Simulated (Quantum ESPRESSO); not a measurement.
Run report: MnF₂, single-point calculation (part 1 of 2)

- system: MnF₂ (P-3m1, 3 atoms in the cell)
- method: Kohn-Sham DFT of a periodic cell, LDA, DFT+U, GBRV 1.5 LDA, no spin polarisation (Quantum ESPRESSO 7.5)

The structure was built on a prototype by a generator; it need not be a known phase.

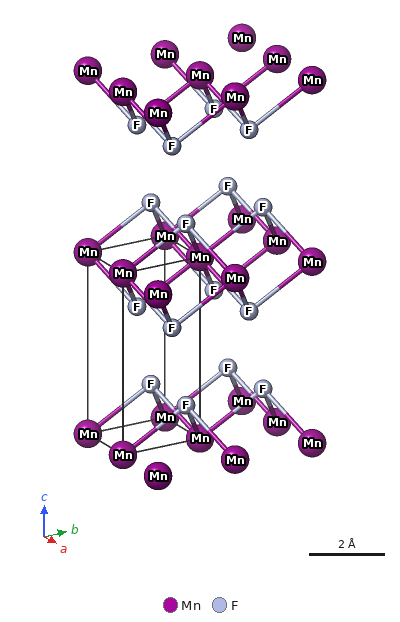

Fig. 1: The input geometry (ball-and-stick view of the cell of the calculation, repeated 2 × 2 × 2, seen slightly off an axis). Near neighbours in the crystal (not all of them lie inside the picture): Mn has 6 F at 2.17 Å; F has 3 Mn at 2.17 Å.

## Input
```
&CONTROL
  calculation = 'scf'
  prefix = 'pwscf'
  outdir = './tmp'
  pseudo_dir = './pseudo'
  tprnfor = .true.
  disk_io = 'low'
/
&SYSTEM
  ibrav = 0
  nat = 3
  ntyp = 2
  ecutwfc = 45
  ecutrho = 360
  nbnd = 25
  occupations = 'smearing'
  smearing = 'gaussian'
  degauss = 0.00367493
  nosym = .true.
  starting_ns_eigenvalue(1,1,1) = 0
  starting_ns_eigenvalue(2,1,1) = 0
  starting_ns_eigenvalue(3,1,1) = 0.5
  starting_ns_eigenvalue(4,1,1) = 1
  starting_ns_eigenvalue(5,1,1) = 1
/
&ELECTRONS
  conv_thr = 7.5d-07
  electron_maxstep = 100
  mixing_beta = 0.3
  mixing_ndim = 12
  mixing_fixed_ns = 5
/
ATOMIC_SPECIES
Mn    54.9380 mn_lda_v1.5.uspp.F.UPF
F     18.9984 f_lda_v1.4.uspp.F.UPF
CELL_PARAMETERS angstrom
   3.0792500000    0.0000000000    0.0000000000
  -1.5396250000    2.6667087300    0.0000000000
   0.0000000000    0.0000000000    4.9674693400
ATOMIC_POSITIONS crystal
Mn     0.0000000000    0.0000000000    0.0000000000
F      0.3333333333    0.6666666667    0.2520000000
F      0.6666666667    0.3333333333    0.7480000000
K_POINTS automatic
3 3 2 0 0 0
HUBBARD {ortho-atomic}
U Mn-3d 7.0
```

## File pp_density.in
```
&INPUTPP
  prefix = 'pwscf'
  outdir = './tmp'
  filplot = 'density.dat'
  plot_num = 0
/
&PLOT
  nfile = 1
  filepp(1) = 'density.dat'
  iflag = 3
  output_format = 6
  fileout = 'density.cube'
/
```

## File pp_potential.in
```
&INPUTPP
  prefix = 'pwscf'
  outdir = './tmp'
  filplot = 'potential.dat'
  plot_num = 11
/
&PLOT
  nfile = 1
  filepp(1) = 'potential.dat'
  iflag = 3
  output_format = 6
  fileout = 'potential.cube'
/
```

Command:
```bash
OMP_NUM_THREADS=1 pw.x -in pw.in > pw.out
OMP_NUM_THREADS=1 pp.x -in pp_density.in > pp_density.out
OMP_NUM_THREADS=1 pp.x -in pp_potential.in > pp_potential.out
```

## Output
```
This program is part of the open-source Quantum ESPRESSO suite
     for quantum simulation of materials; please cite
         "P. Giannozzi et al., J. Phys.:Condens. Matter 21 395502 (2009);
         "P. Giannozzi et al., J. Phys.:Condens. Matter 29 465901 (2017);
         "P. Giannozzi et al., J. Chem. Phys. 152 154105 (2020);
          URL
     in publications or presentations arising from this work. More details at

     G-vector sticks info
     --------------------
     sticks:   dense  smooth     PW     G-vecs:    dense   smooth      PW
     Sum         847     421    127                31911    11261    1949

     Using Slab Decomposition

     bravais-lattice index     =            0
     lattice parameter (alat)  =       5.8189  a.u.
     unit-cell volume          =     275.2658 (a.u.)^3
     number of atoms/cell      =            3
     number of atomic types    =            2
     number of electrons       =        29.00
     number of Kohn-Sham states=           25
     kinetic-energy cutoff     =      45.0000  Ry
     charge density cutoff     =     360.0000  Ry
     scf convergence threshold =      7.5E-07
     mixing beta               =       0.3000
     number of iterations used =           12  plain     mixing
     Exchange-correlation=  SLA  PZ   NOGX NOGC
                           (   1   1   0   0   0   0   0)
     Hubbard projectors: ortho-atomic
     Hubbard parameters of DFT+U (Dudarev formulation) in eV:
     U(Mn-3d) =  7.0000

     Internal variables: lda_plus_u =T, lda_plus_u_kind = 0

     Internal variables: orbital_resolved =F, hub_pot_fix =F, apply_U = F

     celldm(1)=   5.818939  celldm(2)=   0.000000  celldm(3)=   0.000000
     celldm(4)=   0.000000  celldm(5)=   0.000000  celldm(6)=   0.000000

     crystal axes: (cart. coord. in units of alat)
               a(1) = (   1.000000   0.000000   0.000000 )
               a(2) = (  -0.500000   0.866025   0.000000 )
               a(3) = (   0.000000   0.000000   1.613208 )

     reciprocal axes: (cart. coord. in units 2 pi/alat)
               b(1) = (  1.000000  0.577350 -0.000000 )
               b(2) = (  0.000000  1.154701  0.000000 )
               b(3) = (  0.000000 -0.000000  0.619883 )

     PseudoPot. # 1 for Mn read from file:
     mn_lda_v1.5.uspp.F.UPF
     Pseudo is Ultrasoft + core correction, Zval = 15.0
     Generated by new atomic code, or converted to UPF format
     Using radial grid of  859 points,  6 beta functions with:
                l(1) =   0
                l(2) =   0
                l(3) =   1
                l(4) =   1
                l(5) =   2
                l(6) =   2
     Q(r) pseudized with  8 coefficients,  rinner =    0.950   0.950   0.950
                                                       0.950   0.950

     PseudoPot. # 2 for F  read from file:
     f_lda_v1.4.uspp.F.UPF
     Pseudo is Ultrasoft, Zval =  7.0
     Generated by new atomic code, or converted to UPF format
     Using radial grid of  799 points,  4 beta functions with:
                l(1) =   0
                l(2) =   0
                l(3) =   1
                l(4) =   1
     Q(r) pseudized with  8 coefficients,  rinner =    0.950   0.950   0.950

     atomic species   valence    mass     pseudopotential
     Mn               15.00    54.93800     Mn( 1.00)
     F                 7.00    18.99840     F ( 1.00)

     No symmetry found

   Cartesian axes

     site n.     atom                  positions (alat units)
         1        Mn     tau(   1) = (   0.0000000   0.0000000   0.0000000  )
         2        F      tau(   2) = (  -0.0000000   0.5773503   0.4065283  )
         3        F      tau(   3) = (   0.5000000   0.2886751   1.2066792  )

     number of k points=    10  Gaussian smearing, width (Ry)=  0.0037
                       cart. coord. in units 2pi/alat
        k(    1) = (   0.0000000   0.0000000   0.0000000), wk =   0.1111111
        k(    2) = (   0.0000000   0.0000000  -0.3099415), wk =   0.1111111
        k(    3) = (   0.0000000   0.3849002   0.0000000), wk =   0.2222222
        k(    4) = (   0.0000000   0.3849002  -0.3099415), wk =   0.2222222
        k(    5) = (   0.3333333   0.1924501   0.0000000), wk =   0.2222222
        k(    6) = (   0.3333333   0.1924501  -0.3099415), wk =   0.2222222
        k(    7) = (   0.3333333   0.5773503   0.0000000), wk =   0.2222222
        k(    8) = (   0.3333333   0.5773503  -0.3099415), wk =   0.2222222
        k(    9) = (   0.3333333  -0.1924501   0.0000000), wk =   0.2222222
        k(   10) = (   0.3333333  -0.1924501  -0.3099415), wk =   0.2222222

     Dense  grid:    31911 G-vectors     FFT dimensions: (  36,  36,  60)

     Smooth grid:    11261 G-vectors     FFT dimensions: (  25,  25,  45)

     Check: negative core charge=   -0.000011

     Initial potential from superposition of free atoms

     starting charge      28.4999, renormalised to      29.0000
     Number of Hubbard iterations with fixed ns =  5

     STARTING HUBBARD OCCUPATIONS:

     =================== HUBBARD OCCUPATIONS ===================
     ------------------------ ATOM    1 ------------------------
     Tr[ns(  1)] =   5.00000
     eigenvalues:
       0.500  0.500  0.500  0.500  0.500
     eigenvectors (columns):
       1.000  0.000  0.000  0.000  0.000
       0.000  1.000  0.000  0.000  0.000
       0.000  0.000  1.000  0.000  0.000
       0.000  0.000  0.000  1.000  0.000
       0.000  0.000  0.000  0.000  1.000
     occupation matrix ns (before diag.):
       0.500  0.000  0.000  0.000  0.000
       0.000  0.500  0.000  0.000  0.000
       0.000  0.000  0.500  0.000  0.000
       0.000  0.000  0.000  0.500  0.000
       0.000  0.000  0.000  0.000  0.500

     Number of occupied Hubbard levels =    5.0000

     Atomic wfc used for Hubbard projectors are orthogonalized

     Starting wfcs are   21 randomized atomic wfcs +    4 random wfcs

     Self-consistent Calculation

     iteration #  1     ecut=    45.00 Ry     beta= 0.30
     Davidson diagonalization with overlap
     ethr =  1.00E-02,  avg # of iterations =  5.3

     =================== HUBBARD OCCUPATIONS ===================
     ------------------------ ATOM    1 ------------------------
     Tr[ns(  1)] =   5.06063
     eigenvalues:
       0.086  0.086  0.695  0.696  0.967
     eigenvectors (columns):
       0.000 -0.000  0.000 -0.000 -1.000
      -0.671  0.523 -0.525 -0.027 -0.000
       0.522  0.671  0.027 -0.525  0.000
       0.323  0.415 -0.044  0.850 -0.000
      -0.415  0.323  0.850  0.044 -0.000
     occupation matrix ns (before diag.):
       0.967  0.000 -0.000 -0.000  0.000
       0.000  0.254 -0.000  0.000 -0.272
      -0.000 -0.000  0.255 -0.273 -0.000
      -0.000  0.000 -0.273  0.528  0.000
       0.000 -0.272 -0.000  0.000  0.527

     Number of occupied Hubbard levels =    5.0606

     WARNING!!! Modifying starting ns matrices according to input values

     =================== HUBBARD OCCUPATIONS ===================
     ------------------------ ATOM    1 ------------------------
     Tr[ns(  1)] =   5.00000
     eigenvalues:
      -0.000 -0.000  0.500  1.000  1.000
     eigenvectors (columns):
       0.000  0.000  0.000 -1.000 -0.001
       0.000 -0.851 -0.525 -0.000  0.027
       0.851  0.000  0.027 -0.000  0.525
       0.526  0.000 -0.044  0.001 -0.850
      -0.000 -0.526  0.850  0.000 -0.044
     occupation matrix ns (before diag.):
       1.000  0.000 -0.000 -0.000  0.000
       0.000  0.138  0.007 -0.011 -0.224
      -0.000  0.007  0.276 -0.447 -0.011
      -0.000 -0.011 -0.447  0.723  0.019
       0.000 -0.224 -0.011  0.019  0.363

     Number of occupied Hubbard levels =    5.0000

     RESET ns to initial values (iter <= mixing_fixed_ns)

     total energy              =    -307.93415390 Ry
     estimated scf accuracy    <       0.53837061 Ry

     iteration #  2     ecut=    45.00 Ry     beta= 0.30
     Davidson diagonalization with overlap
     ethr =  1.86E-03,  avg # of iterations =  2.0

     RESET ns to initial values (iter <= mixing_fixed_ns)

     total energy              =    -307.92984262 Ry
     estimated scf accuracy    <       0.09623866 Ry

     iteration #  3     ecut=    45.00 Ry     beta= 0.30
     Davidson diagonalization with overlap
     ethr =  3.32E-04,  avg # of iterations =  1.0

     RESET ns to initial values (iter <= mixing_fixed_ns)

     total energy              =    -307.91970054 Ry
     estimated scf accuracy    <       0.04350971 Ry

     iteration #  4     ecut=    45.00 Ry     beta= 0.30
     Davidson diagonalization with overlap
     ethr =  1.50E-04,  avg # of iterations =  1.1

     RESET ns to initial values (iter <= mixing_fixed_ns)

     total energy              =    -307.92099813 Ry
     estimated scf accuracy    <       0.00242890 Ry

     iteration #  5     ecut=    45.00 Ry     beta= 0.30
     Davidson diagonalization with overlap
     ethr =  8.38E-06,  avg # of iterations =  3.9

     RESET ns to initial values (iter <= mixing_fixed_ns)

     total energy              =    -307.92086934 Ry
     estimated scf accuracy    <       0.00045245 Ry

     iteration #  6     ecut=    45.00 Ry     beta= 0.30
     Davidson diagonalization with overlap
     ethr =  1.56E-06,  avg # of iterations =  1.8

     total energy              =    -307.92099076 Ry
     estimated scf accuracy    <       0.00797081 Ry

     iteration #  7     ecut=    45.00 Ry     beta= 0.30
     Davidson diagonalization with overlap
     ethr =  1.56E-06,  avg # of iterations =  1.0

     total energy              =    -307.92234449 Ry
     estimated scf accuracy    <       0.00793373 Ry

     iteration #  8     ecut=    45.00 Ry     beta= 0.30
     Davidson diagonalization with overlap
     ethr =  1.56E-06,  avg # of iterations =  1.0

     total energy              =    -307.92050163 Ry
     estimated scf accuracy    <       0.00693558 Ry

     iteration #  9     ecut=    45.00 Ry     beta= 0.30
     Davidson diagonalization with overlap
     ethr =  1.56E-06,  avg # of iterations =  1.0

     total energy              =    -307.92285064 Ry
     estimated scf accuracy    <       0.00831682 Ry

     iteration # 10     ecut=    45.00 Ry     beta= 0.30
     Davidson diagonalization with overlap
     ethr =  1.56E-06,  avg # of iterations =  1.0

     total energy              =    -307.92684281 Ry
     estimated scf accuracy    <       0.00654727 Ry

     iteration # 11     ecut=    45.00 Ry     beta= 0.30
     Davidson diagonalization with overlap
     ethr =  1.56E-06,  avg # of iterations =  2.0

     total energy              =    -307.92792961 Ry
     estimated scf accuracy    <       0.00367019 Ry

     iteration # 12     ecut=    45.00 Ry     beta= 0.30
     Davidson diagonalization with overlap
     ethr =  1.56E-06,  avg # of iterations =  1.0

     total energy              =    -307.92838717 Ry
     estimated scf accuracy    <       0.00325719 Ry

     iteration # 13     ecut=    45.00 Ry     beta= 0.30
     Davidson diagonalization with overlap
     ethr =  1.56E-06,  avg # of iterations =  1.0

     total energy              =    -307.92949793 Ry
     estimated scf accuracy    <       0.00294762 Ry

     iteration # 14     ecut=    45.00 Ry     beta= 0.30
     Davidson diagonalization with overlap
     ethr =  1.56E-06,  avg # of iterations =  1.0

     total energy              =    -307.93103736 Ry
     estimated scf accuracy    <       0.00217601 Ry

     iteration # 15     ecut=    45.00 Ry     beta= 0.30
     Davidson diagonalization with overlap
     ethr =  1.56E-06,  avg # of iterations =  2.0
```

Run time: the LDA+U single point behind this (3 atoms in its input) took 22 s of wall time on one thread of Intel Xeon Platinum 8259CL (Skylake/Cascade Lake). The host was shared with other jobs.
